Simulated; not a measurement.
Po78+, 6 electrons, occupied as [He] 2s2 2p2. All-electron calculation, scalar-relativistic Kohn-Sham, SCAN, spin-polarised, spherical densities, finite nucleus; open shells are filled with parallel spins first (spin-orbit coupling, left out, can overturn this in heavy ions); meta-GGA in the generalised Kohn-Sham scheme; Fermi nuclear charge, rms radius 5.5628 fm. Program: a radial shooting solver on a logarithmic mesh with Libxc functionals.

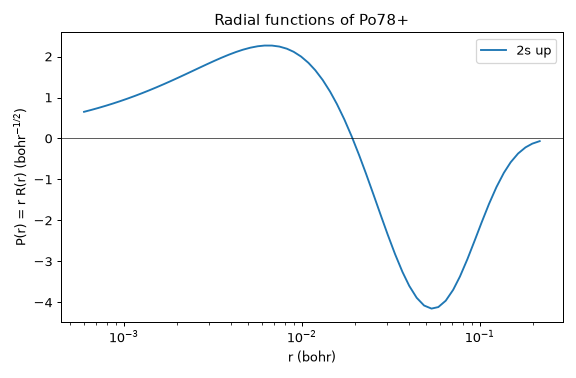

The figure shows P(r) = r R(r) for 2s up. 2s up: eigenvalue -25219 eV, 1 radial node at r = 0.0193 bohr, <r> = 0.0634 bohr, 90 % of the charge inside 0.0982 bohr.

Run time: the calculation behind this needed 0.08 s (wall time) on one thread (processor not recorded).
